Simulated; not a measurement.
```sh
dft run in.yaml --threads 2 --pin off --events-out ev --progress --plain --max-ram 4352MiB
```

```yaml
crystal:
  periodic: [false, false, false]
  atoms:
    - {symbol: B, position_ang: [-0.041189, 1.750230, -0.692206]}
    - {symbol: C, position_ang: [-0.093565, 0.877884, 0.518703]}
    - {symbol: Si, position_ang: [-0.414568, -0.783584, 0.349319]}
    - {symbol: F, position_ang: [-0.736624, -1.461000, -1.036291]}
    - {symbol: H, position_ang: [1.961429, -2.316756, -0.357739]}
    - {symbol: H, position_ang: [0.089580, 1.261452, 1.522163]}
    - {symbol: H, position_ang: [2.209653, -1.645282, -0.136488]}
    - {symbol: H, position_ang: [-0.497187, -1.824871, 1.388076]}
basis:
  gaussian: {orbitals: def2-TZVPP}
hamiltonian: {xc: r2scan, dispersion: d4}
```

Work out the structure from the coordinates.

Formula CH4BFSi. Judged by distances it falls into 2 fragments: CH2BFSi, H2. This geometry has C1 symmetry. Coordination: 1 C trigonal planar; 1 Si trigonal planar.

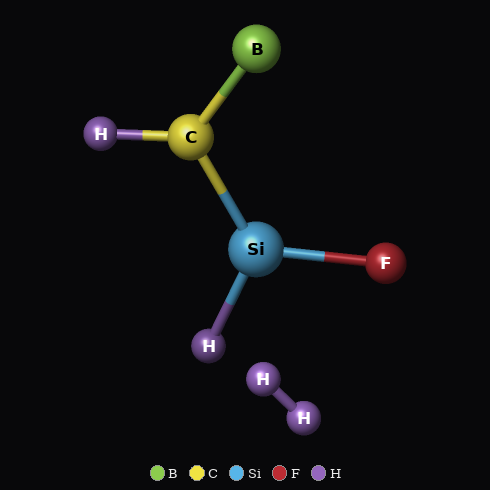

Timing: the r2SCAN-D4/def2-TZVPP run behind this (8 atoms in its input) took 4 s of wall time on 2 threads of Arm Neoverse V1. The host was shared, and the program was a development build.
